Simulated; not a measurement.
# Single-point calculation, with input and output: LuHg

System: LuHg (Pm-3m, 2 atoms in the cell).
Method: DFT, PBE, plane waves, PAW, no spin polarisation.

Figures and captions count atoms from 1; the log counts them from 0 in places.

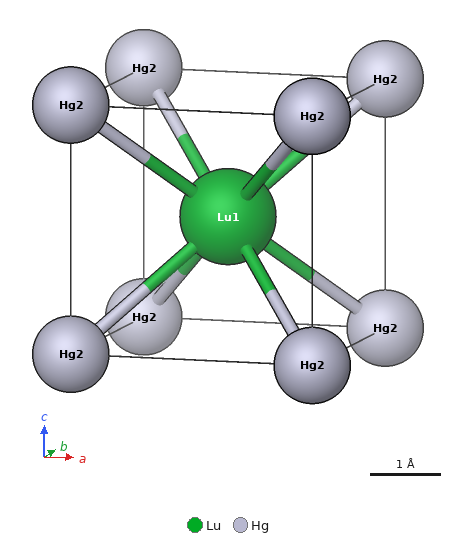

Figure 1. The structure as given in the input (ball-and-stick view of the cell of the calculation, seen slightly off an axis; atoms are numbered from 1 in the order of the input). Near neighbours in the crystal (not all of them lie inside the picture): Lu has 8 Hg at 3.16 Å; Hg has 8 Lu at 3.16 Å.

### Input file
```yaml
crystal:
  lattice:
    - [3.6531332628, 0.0, 0.0]
    - [0.0, 3.6531332628, 0.0]
    - [0.0, 0.0, 3.6531332628]
  atoms:
    - { symbol: Lu, position: [0.5, 0.5, 0.5] }
    - { symbol: Hg, position: [0.0, 0.0, 0.0] }
kpoints:
  mp_grid: { grid: [14, 14, 14] }
scf:
  occupations: { method: fermi_dirac, width: 0.05 }
hamiltonian:
  xc: pbe
  pseudopotentials: { kind: paw }
output:
  forces: true
  stress: true
  eigenvalues: true
  efg: { contact_densities: true }
  populations: true
  write_density: true
  write_potential: true
  elf: true
  volumetric_format: npy
```

Machine: 1 thread of Intel Xeon @ 2.50GHz (Skylake/Cascade Lake), 16 GiB of memory available, shared host.

Launched with:
```bash
dft run input.yaml --threads 1 --pin off --max-ram 2048MiB --backend cpu --events-out ev --progress --plain --runs-dir out
```

### What the program printed
```
Lu: projections on atomic orbitals take those of the free atom [Kr 4d10] 4f14 5s2 5p6 5d1 6s2, of charge +0.00 (hamiltonian.pseudopotentials.projection_atoms); the dataset's partial waves leave at most 5.1e-5 of an orbital's norm unspanned inside its sphere
Lu, Hg: output.efg is read without spin–orbit coupling, which moves field gradients at and beside such atoms by some per cent and up to a factor of two; PAW files take it under magnetization.noncollinear and magnetization.spin_orbit
Engine: dft, x86_64-unknown-linux-gnu
Pseudopotentials: kind: paw
Pseudopotential: Lu, paw, valence charge 25, recommended cutoff 420 eV (normal), Lu.paw
Pseudopotential: Hg, paw, valence charge 20, recommended cutoff 420 eV (normal), Hg.paw
Functional definition: PBE
  parameter kappa = 0.804
  parameter beta = 0.06672455060314922
  exchange = pbe_x(kappa = kappa, mu = beta*pi^2/3)
  correlation = pbe_c(beta = beta)
Crystal: 2 atoms, lattice volume = 48.752 Å³
Basis set: ecut = 420 eV, 949 PW (Γ), exchange–correlation on 50×50×50 points (8 copies of the dense FFT grid, shifted against one another)
Bands: 27, of which v1, the nominal top of the filled ones, is band 23 counted from 1 (22 counted from 0)
Symmetry: 48 space group operations
Space group: Pm-3m (ITA 221), of the structure as read, at distance tolerance 3.7e-5 Å
k-points: 120 of 2744
Non-local potential: Lu, projectors of the file, l = 0: 3, l = 1: 2, l = 2: 2, l = 3: 3
Non-local potential: Hg, projectors of the file, l = 0: 3, l = 1: 2, l = 2: 2, l = 3: 1
PAW form: soft (Blöchl's): semilocal exchange-correlation on the pseudo side does not see the compensation charge
PAW one-centre angular grid: Lu, 590 points (default); XC on 64 Gauss nodes
PAW one-centre angular grid: Hg, 590 points (default); XC on 64 Gauss nodes
Initial density: superposition of atomic densities (neutral atoms: chi_scale 0, normalization atom), corrected by the library's trained network
Initial wavefunctions: pseudopotential atomic-orbital guess
Functional: x = pbe(κ = 0.804, μ = 0.2195149727645171), c = pbe(β = 0.06672455060314922)
SCF iter   1: F=—  HF=-28546.774537 eV  |F-HF|=—  |Δ(HF+E_count)|=         —  Δρ=1.09e-3  dr2=1.11e-3  ethr=1.77e-3  ⟨swp⟩=5.3  Hψ=16341  notcnv=0
preconditioner: auto → Kerker (q_TF=auto, 2.692 Å⁻¹)  [metal: Δε(μ)=0.007 eV  Ē_g=12.170 eV  σ=0.050 eV  W_gap=0.04  n_scr=18 (ndim 8)  ℏωp=31.5 eV  f_vac=0.000  D(μ)=1.41/eV (n_scr^D=6)]
SCF iter   2: F=—  HF=-28546.773712 eV  |F-HF|=—  |Δ(HF+E_count)|=   8.25e-4  Δρ=7.80e-4  dr2=5.04e-4  ethr=2.46e-6  ⟨swp⟩=3.0  Hψ=8591  notcnv=0
SCF iter   3: F=—  HF=-28546.773617 eV  |F-HF|=—  |Δ(HF+E_count)|=   9.47e-5  Δρ=4.93e-4  dr2=2.62e-4  ethr=1.12e-6  ⟨swp⟩=2.1  Hψ=5393  notcnv=0
SCF iter   4: F=—  HF=-28546.773515 eV  |F-HF|=—  |Δ(HF+E_count)|=   1.02e-4  Δρ=1.49e-4  dr2=7.72e-6  ethr=5.83e-7  ⟨swp⟩=2.0  Hψ=5425  notcnv=0
SCF iter   5: F=—  HF=-28546.773516 eV  |F-HF|=—  |Δ(HF+E_count)|=   6.39e-7  Δρ=4.69e-5  dr2=9.37e-7  ethr=1.72e-8  ⟨swp⟩=3.6  Hψ=8518  notcnv=0
SCF iter   6: F=—  HF=-28546.773515 eV  |F-HF|=—  |Δ(HF+E_count)|=   1.19e-7  Δρ=1.72e-5  dr2=1.20e-7  ethr=2.08e-9  ⟨swp⟩=2.0  Hψ=5804  notcnv=0
SCF iter   7: F=-28546.773515 eV  HF=-28546.773515 eV  |F-HF|=1.31e-10  |Δ(HF+E_count)|=   1.21e-7  Δρ=4.18e-6  dr2=6.45e-9  ethr=2.22e-10  ⟨swp⟩=13.8  Hψ=37193  notcnv=0
SCF 1 converged in 7 iterations: F = -28546.773515 eV  dr2 = 6.45e-9
  greatest PAW one-centre occupation: 1.000 electrons in one spin orbital (limit 2), on the Hg atom at site 1 (counted from 0), in its partial waves of l = 0
```

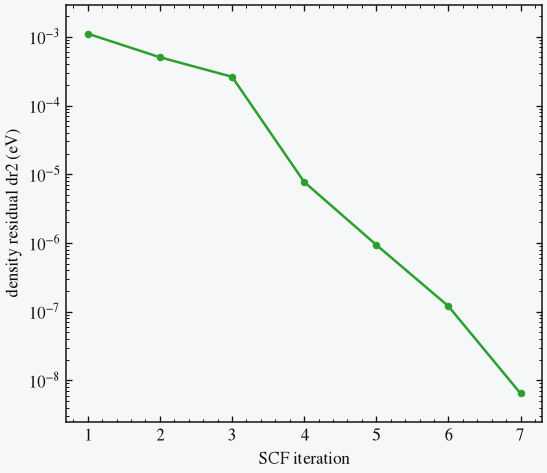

Figure 2. Convergence of the self-consistent field: density residual dr2 against the SCF iteration. The residual falls at every step.

```
SCF converged after 7 iterations
Free energy (F): -28546.773515 eV
Harris-Foulkes:  -28546.773515 eV  (|F-HF|=1.31e-10)
Internal energy: -28546.762132 eV  (E = F + TS)
E sigma→0 (E₀):  -28546.767824 eV
Entropy (-TS):   -0.011383 eV (-5.692 meV/atom)
Fermi energy:    16.152086 eV
--- Per-component energies (eV) ---
  E_band       = -338.424691
  E_kinetic    = 1020.718966
  E_local      = -8891.948841  (includes V_loc(G=0)·N_el)
  E_nonlocal   = 645.391985
  E_hartree    = 3747.339502
  E_xc         = -439.767993
  E_vxc        = -522.195996  (∫ρ·V_xc dr)
  E_paw        = -17316.270512  (= ΣΔE_a)
  E_vpaw       = -85.067599  (= ΣTr[D̂ρ^β])
  E_aug_tail   = 0.000950  (compensation charges beyond the density's cutoff)
  E_ewald      = -7312.226189
  E_smearing   = -0.011383  (= −TS)
  E_closure    = 0.000000  (closes the sum)
  Σ components = -28546.773515   (vs F -28546.773515, Δ=0.00e0)
--- Forces (eV/Å), atoms counted from 1 ---
  atom   1  Lu     0.00000000     0.00000000    -0.00000000
  atom   2  Hg    -0.00000000     0.00000000     0.00000000
  max |Σ_I F_I| component: 3.79e-29 eV/Å
--- Stress (GPa, compression-positive) ---
        0.044142       0.000000       0.000000
        0.000000       0.044142       0.000000
        0.000000       0.000000       0.044142
  P = ⅓ Tr σ = 0.0441 GPa (0.441 kbar)
--- PAW observables at the nuclei: V_zz in 10²¹ V/m², potentials from the cell's mean, atoms counted from 1 ---
  atom   1  Lu V_zz =    -0.000000   η = 0.0000   by run symmetry: forbidden
            electrostatic potential = -13871.831635 V   contact ρ = 6964895.963090 e/Å³
  atom   2  Hg V_zz =    -0.000000   η = 0.0000   by run symmetry: forbidden
            electrostatic potential = -16795.515949 V   contact ρ = 14129554.188138 e/Å³
--- Band table (eV; the first three rows and the last of 120) ---
  k-point 0: bands = ["-99.4110", "-47.8152", "-47.8152", "-47.8152", "-40.8381", "-11.4367", "-11.4367", "-11.4367", "7.5413", "8.2593", "8.2593", "8.8735", "8.8735", "8.8735", "10.4314", "10.4314", "10.4314", "10.4360", "10.4360", "10.4360", "10.4532", "16.5912", "16.5912", "20.4056", "20.4056", "20.4056", "20.4970"]
  k-point 1: bands = ["-99.4110", "-47.8154", "-47.8152", "-47.8152", "-40.8379", "-11.4447", "-11.4361", "-11.4361", "7.6166", "8.2660", "8.2859", "8.8651", "8.8651", "8.8749", "10.4326", "10.4326", "10.4327", "10.4342", "10.4381", "10.4381", "10.4555", "16.5411", "16.5782", "19.6973", "19.6973", "20.0223", "20.3910"]
  k-point 2: bands = ["-99.4110", "-47.8158", "-47.8152", "-47.8152", "-40.8372", "-11.4671", "-11.4346", "-11.4346", "7.8329", "8.2848", "8.3688", "8.8416", "8.8416", "8.8786", "10.4295", "10.4358", "10.4358", "10.4365", "10.4439", "10.4439", "10.4619", "16.2722", "16.5414", "19.0278", "19.0278", "19.3823", "20.3501"]
  k-point 119: bands = ["-99.4109", "-47.8177", "-47.8177", "-47.8177", "-40.8249", "-11.5583", "-11.5583", "-11.5583", "8.4704", "8.4704", "8.4704", "9.3025", "9.3025", "10.3751", "10.4282", "10.4282", "10.4282", "10.4561", "10.4561", "10.4561", "14.1905", "14.1905", "14.1905", "14.4634", "21.1393", "21.1393", "21.1393"]
--- Löwdin populations: 2 sites ---
  site symbol       q [e]
     0     Lu     25.4249
     1     Hg     19.0286
  spilling = 0.012142 (of n_electrons = 45.000000)
```

### File populations.tsv
```
# site	symbol	l	j	q
# orbitals = lowdin
# n_electrons = 45.000000
# spilling = 0.012142
# projection_atom_Lu: [Kr 4d10] 4f14 5s2 5p6 5d1 6s2
0	Lu	0_5S	-	1.988640
0	Lu	0_6S	-	0.951183
0	Lu	1_5P	-	5.990875
0	Lu	2_5D	-	2.498601
0	Lu	3_4F	-	13.995649
1	Hg	0_5S	-	1.968862
1	Hg	0_6S	-	1.239129
1	Hg	1_5P	-	5.990281
1	Hg	2_5D	-	9.830371
```

### File rho_z.tsv
```
# z_ang	rho[e/angstrom^3]
# format = dft-planar-average/11
# lattice	3.653133263	0.000000000	0.000000000
# lattice	0.000000000	3.653133263	0.000000000
# lattice	0.000000000	0.000000000	3.653133263
# sites	2
# site	71	1.826566631	1.826566631	1.826566631
# site	80	0.000000000	0.000000000	0.000000000
0.000000	1.422285e0
0.146125	1.337457e0
0.292251	1.117246e0
0.438376	8.384409e-1
0.584501	5.773502e-1
0.730627	3.868432e-1
0.876752	2.923348e-1
1.022877	2.973821e-1
1.169003	4.127755e-1
1.315128	6.816450e-1
1.461253	1.130762e0
1.607379	1.677341e0
1.753504	2.077157e0
1.899629	2.077157e0
2.045755	1.677341e0
2.191880	1.130762e0
2.338005	6.816450e-1
2.484131	4.127755e-1
2.630256	2.973821e-1
2.776381	2.923348e-1
2.922507	3.868432e-1
3.068632	5.773502e-1
3.214757	8.384409e-1
3.360883	1.117246e0
3.507008	1.337457e0
```

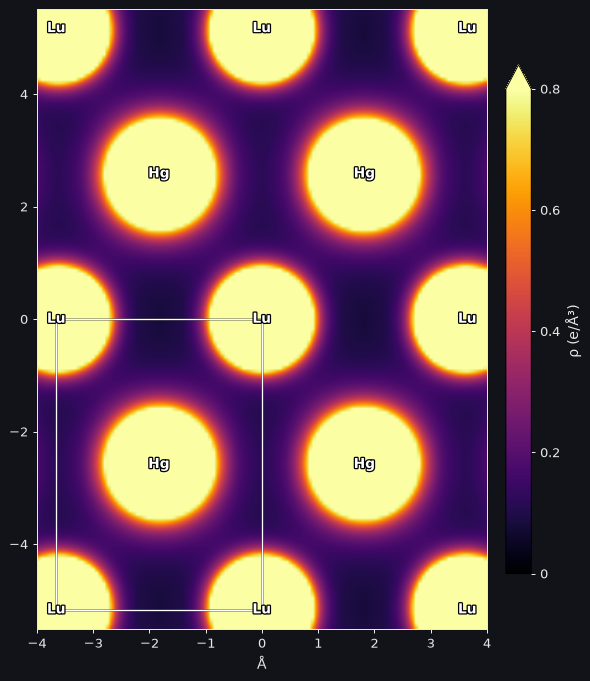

Figure 3. Valence pseudo-density on the (110) plane of the conventional cell. The plane passes through Lu and Hg nuclei. Lu–Hg (3.16 Å): the density is about 0.18 e/Å³ at the midpoint. Away from the nuclei the density in this plane falls to 0.08 e/Å³ at its lowest. The fields are those of the smooth PAW valence density.

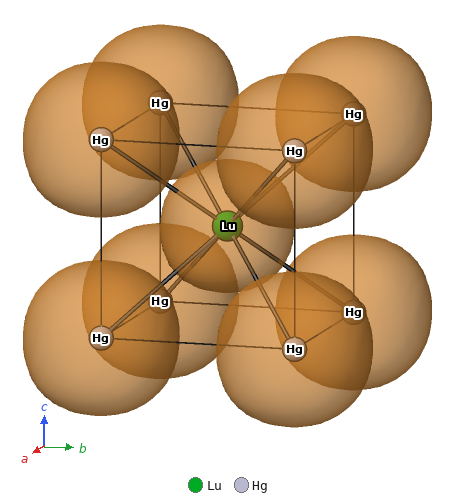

Figure 4. Isosurface of the valence pseudo-density at 0.2 e/Å³ (orange), seen slightly off an axis. Sticks mark near contacts. The outline is the cell set on symmetry axes. At this value the density breaks into separate islands; it holds about 90 % of the electrons treated as valence (semicore included). It is pinched off along the Lu–Hg (3.16 Å) contacts. On the grid the lowest density along these lines, outside the cores, is 0.17 e/Å³ (Lu–Hg, 3.16 Å).

### Summary

```tsv
quantity	value
outcome	converged
space group (tolerance 0.01 Å)	Pm-3m (221)
electrons treated	45
free energy	−28546.7735 eV
Fermi energy	16.152 eV
pressure	0.04 GPa
largest force (length of the vector)	under 0.001 eV/Å
wall time	14 s
peak memory	0.55 GiB
```

### Notes

Settings chosen away from the usual ones: kpoints.mp_grid.grid = [14, 14, 14]. The program warns: the field gradients leave out spin–orbit coupling. Spin–orbit coupling is left out, which matters for Hg.
